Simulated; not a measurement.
**Geometry relaxation, with input and output: La₂LuSb₃ (part 1 of 2)**

System: La₂LuSb₃ (P-6m2, 6 atoms in the cell).
Method: DFT, PBEsol, plane waves, PAW, no spin polarisation.

The structure was built on a prototype by a generator; it need not be a known phase. Figures and captions count atoms from 1; the log counts them from 0 in places.

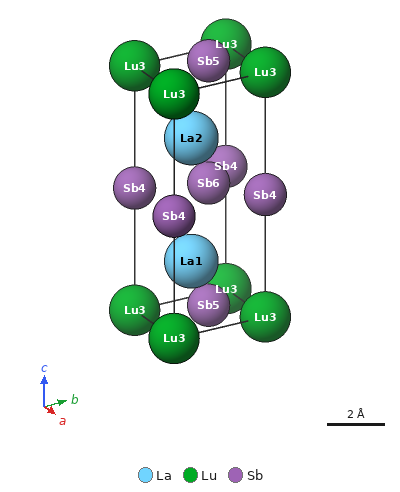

The input geometry (spheres-only view of the cell of the calculation, seen slightly off an axis; atoms are numbered from 1 in the order of the input). An atom can appear more than once, as a periodic image.

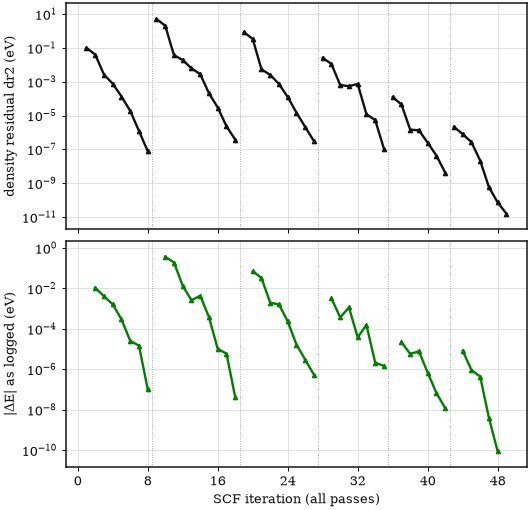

Convergence of the self-consistent field: density residual dr2 and size of the energy change against the SCF iteration. The dotted lines part the SCF passes of the relaxation: geometry steps, rejected trials and re-solves on a re-selected basis. The 6 passes take 7 to 10 iterations each, 49 in all.

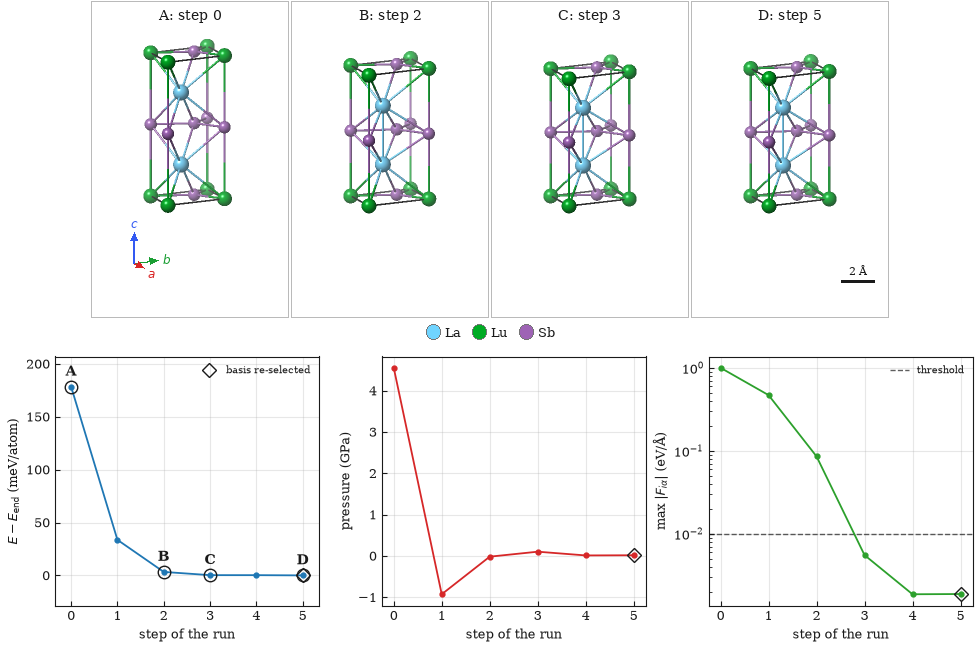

Frames of the relaxation (ball-and-stick view of the cell of the calculation, seen slightly off an axis) above the curves, on which the letters mark them (the first geometry is step 0 here and step 1 in the log).

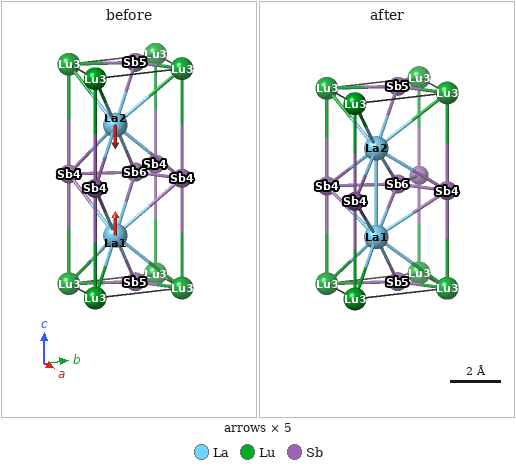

Before (left) and after (right) the relaxation, at one scale (ball-and-stick view of the cell of the calculation, seen slightly off an axis). The red arrows give the displacements (without the part carried along by the change of the cell), magnified 5 times. Over 4 geometry steps the energy falls by 178 meV per atom. Largest force component: 1 eV/Å at the start, 0.0019 eV/Å at the end. Pressure: 4.55 GPa at the start and 0.01 GPa at the end. The largest moves relative to the cell, 0.20 Å, are those of La1 and La2. Sb and Lu stay in place. The drawn cell changes as follows: a = b 4.756 → 5.063 Å (+6.4 %), c 8.889 → 7.915 Å (−11.0 %); the volume changes by +0.9 %. Among the contacts that change: La1–La2 4.479 → 3.589 Å, Lu3–Sb4 4.445 → 3.957 Å, Lu3–Sb5 2.746 → 2.923 Å, Sb4–Sb6 2.746 → 2.923 Å. The space group stays P-6m2 (No. 187). A last SCF at the same geometry on a re-selected plane-wave basis shifts the energy by −0.2 meV per atom. (Atoms are counted from 1 in the order of the input.)

These pictures come from the run below.

The input
```yaml
crystal:
  lattice:
    - [4.75630505, 0.0, 0.0]
    - [-2.37815252, 4.119081, 0.0]
    - [0.0, 0.0, 8.88907192]
  atoms:
    - { symbol: La, position: [0.66666667, 0.33333333, 0.248074] }
    - { symbol: La, position: [0.66666667, 0.33333333, 0.751926] }
    - { symbol: Lu, position: [0.0, 0.0, 0.0] }
    - { symbol: Sb, position: [0.0, 0.0, 0.5] }
    - { symbol: Sb, position: [0.33333333, 0.66666667, 0.0] }
    - { symbol: Sb, position: [0.33333333, 0.66666667, 0.5] }
kpoints:
  mp_grid: { grid: [6, 6, 2] }
hamiltonian:
  xc: pbesol
scf:
  occupations: { method: fermi_dirac, width: 0.03 }
relax:
  f_tol: 0.01
  cell: {}
  max_steps: 120
```

Command:
```bash
dft run input.yaml --threads 2 --pin off --max-ram 2211MiB --backend cpu --events-out ev --progress --plain --runs-dir out
```

Output
```
Engine: dft, x86_64-unknown-linux-gnu
Pseudopotentials: kind: paw
Pseudopotential: La, paw, valence charge 11, recommended cutoff 420 eV (normal), La.paw
Pseudopotential: Lu, paw, valence charge 25, recommended cutoff 420 eV (normal), Lu.paw
Pseudopotential: Sb, paw, valence charge 15, recommended cutoff 420 eV (normal), Sb.paw
Functional definition: PBEsol
  exchange = pbesol_x
  correlation = pbesol_c
Crystal: 6 atoms, lattice volume = 174.151 Å³
Basis set: ecut = 420 eV, 3371 PW (Γ), exchange–correlation on 64×64×120 points (8 copies of the dense FFT grid, shifted against one another)
Bands: 56, of which v1, the nominal top of the filled ones, is band 46 counted from 1 (45 counted from 0)
Symmetry: 12 space group operations
Space group: P-6m2 (ITA 187), of the structure as read, at distance tolerance 5.6e-5 Å
k-points: 14 of 72 (time reversal used)
Non-local potential: La, projectors of the file, l = 0: 3, l = 1: 2, l = 2: 2, l = 3: 3
Non-local potential: Lu, projectors of the file, l = 0: 3, l = 1: 2, l = 2: 2, l = 3: 3
Non-local potential: Sb, projectors of the file, l = 0: 2, l = 1: 2, l = 2: 2, l = 3: 2
PAW form: soft (Blöchl's): semilocal exchange-correlation on the pseudo side does not see the compensation charge
PAW frozen core: La, regenerated for the run's functional, and the local potential with it (the file was generated under x = pbe(κ = 0.804, μ = 0.2195149727645171), c = pbe(β = 0.06672455060314922))
PAW frozen core: Lu, regenerated for the run's functional, and the local potential with it (the file was generated under x = pbe(κ = 0.804, μ = 0.2195149727645171), c = pbe(β = 0.06672455060314922))
PAW frozen core: Sb, regenerated for the run's functional, and the local potential with it (the file was generated under x = pbe(κ = 0.804, μ = 0.2195149727645171), c = pbe(β = 0.06672455060314922))
PAW one-centre angular grid: La, 590 points (default); XC on 64 Gauss nodes
PAW one-centre angular grid: Lu, 590 points (default); XC on 64 Gauss nodes
PAW one-centre angular grid: Sb, 590 points (default); XC on 64 Gauss nodes
Initial density: superposition of atomic densities (neutral atoms: chi_scale 0, normalization atom), corrected by the library's trained network
Initial wavefunctions: pseudopotential atomic-orbital guess
Functional: x = pbesol(κ = 0.804, μ = 0.12345679012345678), c = pbesol(β = 0.046)
SCF iter   1: F=—  HF=-46160.902300 eV  |F-HF|=—  |Δ(HF+E_count)|=         —  Δρ=4.32e-3  dr2=1.02e-1  ethr=1.77e-3  ⟨swp⟩=9.7  Hψ=3923  notcnv=0
preconditioner: auto → Kerker (q_TF=auto, 2.453 Å⁻¹)  [metal: Δε(μ)=0.024 eV  Ē_g=8.734 eV  σ=0.030 eV  W_gap=0.20  n_scr=36 (ndim 8)  ℏωp=19.9 eV  f_vac=0.000  D(μ)=7.09/eV (n_scr^D=54)]
SCF iter   2: F=—  HF=-46160.891481 eV  |F-HF|=—  |Δ(HF+E_count)|=   1.08e-2  Δρ=2.58e-3  dr2=3.96e-2  ethr=1.11e-4  ⟨swp⟩=4.1  Hψ=1850  notcnv=0  defer=22
SCF iter   3: F=—  HF=-46160.887373 eV  |F-HF|=—  |Δ(HF+E_count)|=   4.11e-3  Δρ=1.00e-3  dr2=2.62e-3  ethr=4.31e-5  ⟨swp⟩=4.9  Hψ=1320  notcnv=0  defer=22
SCF iter   4: F=—  HF=-46160.885748 eV  |F-HF|=—  |Δ(HF+E_count)|=   1.63e-3  Δρ=5.86e-4  dr2=7.67e-4  ethr=2.85e-6  ⟨swp⟩=3.0  Hψ=1595  notcnv=0  defer=22
SCF iter   5: F=—  HF=-46160.885450 eV  |F-HF|=—  |Δ(HF+E_count)|=   2.98e-4  Δρ=1.99e-4  dr2=1.34e-4  ethr=8.34e-7  ⟨swp⟩=2.2  Hψ=1568  notcnv=0  defer=22
SCF iter   6: F=—  HF=-46160.885424 eV  |F-HF|=—  |Δ(HF+E_count)|=   2.54e-5  Δρ=8.31e-5  dr2=1.88e-5  ethr=1.46e-7  ⟨swp⟩=2.0  Hψ=1345  notcnv=0  defer=22
SCF iter   7: F=—  HF=-46160.885439 eV  |F-HF|=—  |Δ(HF+E_count)|=   1.49e-5  Δρ=2.17e-5  dr2=1.22e-6  ethr=2.04e-8  ⟨swp⟩=2.0  Hψ=1148  notcnv=0  defer=22
SCF iter   8: F=-46160.885439 eV  HF=-46160.885439 eV  |F-HF|=5.47e-8  |Δ(HF+E_count)|=   1.02e-7  Δρ=7.07e-6  dr2=7.86e-8  ethr=1.09e-10  ⟨swp⟩=5.8  Hψ=4975  notcnv=0
SCF 1 converged in 8 iterations: F = -46160.885439 eV  dr2 = 7.86e-8
  greatest PAW one-centre occupation: 0.998 electrons in one spin orbital (limit 2), on the Lu atom at site 2 (counted from 0), in its partial waves of l = 0
relax step   1: F+E_penalty+E_count = -46160.88543885 eV  Δ(F+E_penalty+E_count) = +0.000e0 eV  max|allowed force component| = 1.005e0 eV/Å  Δτ_max = 0.0000 Å  P = +4.551 GPa  Ω = 174.151 Å³  (8 SCF iters, dr2 threshold 1.00e-7 eV, accepted)
Crystal: 6 atoms, lattice volume = 183.961 Å³
Basis set: ecut = 420 eV, 3611 PW (Γ), exchange–correlation on 64×64×120 points (8 copies of the dense FFT grid, shifted against one another)
Initial density: handed on by an earlier stage of this run
Initial wavefunctions: those handed on with the density
SCF iter   1: F=—  HF=-46162.312979 eV  |F-HF|=—  |Δ(HF+E_count)|=         —  Δρ=1.52e-2  dr2=5.15e0  ethr=3.10e-3  ⟨swp⟩=23.6  Hψ=7038  notcnv=0
preconditioner: auto → Kerker (q_TF=auto, 2.431 Å⁻¹)  [metal: Δε(μ)=0.054 eV  Ē_g=8.606 eV  σ=0.030 eV  W_gap=0.42  n_scr=36 (ndim 8)  ℏωp=19.4 eV  f_vac=0.000  D(μ)=8.17/eV (n_scr^D=66)]
SCF iter   2: F=—  HF=-46161.939944 eV  |F-HF|=—  |Δ(HF+E_count)|=   3.73e-1  Δρ=9.31e-3  dr2=2.04e0  ethr=3.10e-3  ⟨swp⟩=5.9  Hψ=1376  notcnv=0  defer=17
SCF iter   3: F=—  HF=-46161.748007 eV  |F-HF|=—  |Δ(HF+E_count)|=   1.92e-1  Δρ=2.51e-3  dr2=3.71e-2  ethr=2.22e-3  ⟨swp⟩=7.5  Hψ=1493  notcnv=0  defer=18
SCF iter   4: F=—  HF=-46161.761492 eV  |F-HF|=—  |Δ(HF+E_count)|=   1.35e-2  Δρ=2.37e-3  dr2=1.93e-2  ethr=4.03e-5  ⟨swp⟩=7.4  Hψ=2838  notcnv=0  defer=22
SCF iter   5: F=—  HF=-46161.758882 eV  |F-HF|=—  |Δ(HF+E_count)|=   2.61e-3  Δρ=1.47e-3  dr2=6.17e-3  ethr=2.10e-5  ⟨swp⟩=5.6  Hψ=2254  notcnv=0  defer=22
SCF iter   6: F=—  HF=-46161.754473 eV  |F-HF|=—  |Δ(HF+E_count)|=   4.41e-3  Δρ=4.42e-4  dr2=2.79e-3  ethr=6.71e-6  ⟨swp⟩=3.4  Hψ=2309  notcnv=0  defer=21
SCF iter   7: F=—  HF=-46161.754093 eV  |F-HF|=—  |Δ(HF+E_count)|=   3.79e-4  Δρ=2.12e-4  dr2=2.07e-4  ethr=3.03e-6  ⟨swp⟩=3.3  Hψ=1471  notcnv=0  defer=21
SCF iter   8: F=—  HF=-46161.754104 eV  |F-HF|=—  |Δ(HF+E_count)|=   1.02e-5  Δρ=7.94e-5  dr2=2.99e-5  ethr=2.25e-7  ⟨swp⟩=3.2  Hψ=2079  notcnv=0  defer=21
SCF iter   9: F=—  HF=-46161.754098 eV  |F-HF|=—  |Δ(HF+E_count)|=   6.02e-6  Δρ=2.28e-5  dr2=2.33e-6  ethr=3.25e-8  ⟨swp⟩=3.1  Hψ=1457  notcnv=0  defer=21
SCF iter  10: F=-46161.754097 eV  HF=-46161.754098 eV  |F-HF|=3.79e-7  |Δ(HF+E_count)|=   4.18e-8  Δρ=9.67e-6  dr2=3.80e-7  ethr=6.52e-10  ⟨swp⟩=9.4  Hψ=5087  notcnv=0
SCF 2 converged in 10 iterations: F = -46161.754097 eV  dr2 = 3.80e-7
relax step   2: F+E_penalty+E_count = -46161.75409716 eV  Δ(F+E_penalty+E_count) = -8.687e-1 eV  max|allowed force component| = 4.711e-1 eV/Å  Δτ_max = 0.1500 Å  P = -0.929 GPa  Ω = 183.961 Å³  energy of the carried Pulay correction = -1.722e-3 eV  (10 SCF iters, dr2 threshold 6.00e-7 eV, accepted)
Crystal: 6 atoms, lattice volume = 177.878 Å³
Basis set: ecut = 420 eV, 3453 PW (Γ), exchange–correlation on 64×64×120 points (8 copies of the dense FFT grid, shifted against one another)
iter 1 solved again at ethr=9.14e-4 eV; its pass at ethr=3.10e-3 eV (dr2=8.41e-1 eV) is discarded
SCF iter   1: F=—  HF=-46162.041055 eV  |F-HF|=—  |Δ(HF+E_count)|=         —  Δρ=7.32e-3  dr2=8.46e-1  ethr=9.14e-4  ⟨swp⟩=2.0  Hψ=8068  notcnv=0
preconditioner: auto → Kerker (q_TF=auto, 2.444 Å⁻¹)  [metal: Δε(μ)=0.032 eV  Ē_g=8.699 eV  σ=0.030 eV  W_gap=0.26  n_scr=36 (ndim 8)  ℏωp=19.7 eV  f_vac=0.000  D(μ)=8.12/eV (n_scr^D=66)]
SCF iter   2: F=—  HF=-46161.969048 eV  |F-HF|=—  |Δ(HF+E_count)|=   7.20e-2  Δρ=4.63e-3  dr2=3.36e-1  ethr=9.14e-4  ⟨swp⟩=6.4  Hψ=1268  notcnv=0  defer=1
SCF iter   3: F=—  HF=-46161.935939 eV  |F-HF|=—  |Δ(HF+E_count)|=   3.31e-2  Δρ=1.15e-3  dr2=5.39e-3  ethr=3.65e-4  ⟨swp⟩=7.3  Hψ=1712  notcnv=0  defer=10
SCF iter   4: F=—  HF=-46161.937913 eV  |F-HF|=—  |Δ(HF+E_count)|=   1.97e-3  Δρ=1.07e-3  dr2=2.55e-3  ethr=5.86e-6  ⟨swp⟩=7.2  Hψ=2526  notcnv=0  defer=25
SCF iter   5: F=—  HF=-46161.936284 eV  |F-HF|=—  |Δ(HF+E_count)|=   1.63e-3  Δρ=5.08e-4  dr2=7.35e-4  ethr=2.77e-6  ⟨swp⟩=5.6  Hψ=2412  notcnv=0  defer=25
SCF iter   6: F=—  HF=-46161.936049 eV  |F-HF|=—  |Δ(HF+E_count)|=   2.34e-4  Δρ=1.79e-4  dr2=1.25e-4  ethr=7.99e-7  ⟨swp⟩=3.8  Hψ=1791  notcnv=0  defer=26
SCF iter   7: F=—  HF=-46161.936066 eV  |F-HF|=—  |Δ(HF+E_count)|=   1.69e-5  Δρ=6.13e-5  dr2=1.49e-5  ethr=1.36e-7  ⟨swp⟩=2.7  Hψ=1614  notcnv=0  defer=26
SCF iter   8: F=—  HF=-46161.936063 eV  |F-HF|=—  |Δ(HF+E_count)|=   2.98e-6  Δρ=2.51e-5  dr2=2.10e-6  ethr=1.62e-8  ⟨swp⟩=3.4  Hψ=1840  notcnv=0  defer=26
SCF iter   9: F=-46161.936063 eV  HF=-46161.936063 eV  |F-HF|=1.93e-7  |Δ(HF+E_count)|=   5.45e-7  Δρ=1.13e-5  dr2=3.07e-7  ethr=6.52e-10  ⟨swp⟩=9.2  Hψ=5197  notcnv=0
SCF 3 converged in 9 iterations: F = -46161.936063 eV  dr2 = 3.07e-7
relax step   3: F+E_penalty+E_count = -46161.93606262 eV  Δ(F+E_penalty+E_count) = -1.820e-1 eV  max|allowed force component| = 8.592e-2 eV/Å  Δτ_max = 0.0942 Å  P = -0.019 GPa  Ω = 177.878 Å³  energy of the carried Pulay correction = -6.654e-4 eV  (9 SCF iters, dr2 threshold 6.00e-7 eV, accepted)
Crystal: 6 atoms, lattice volume = 175.348 Å³
iter 1 solved again at ethr=2.63e-5 eV; its pass at ethr=3.10e-3 eV (dr2=2.42e-2 eV) is discarded
```

Run time: the PBEsol relaxation behind this (6 atoms in its input) needed 40 s of wall time on 2 threads of Intel Xeon 6975P-C (Granite Rapids), with a peak memory of 0.53 GiB. The host was shared with other jobs. The program was a development build.
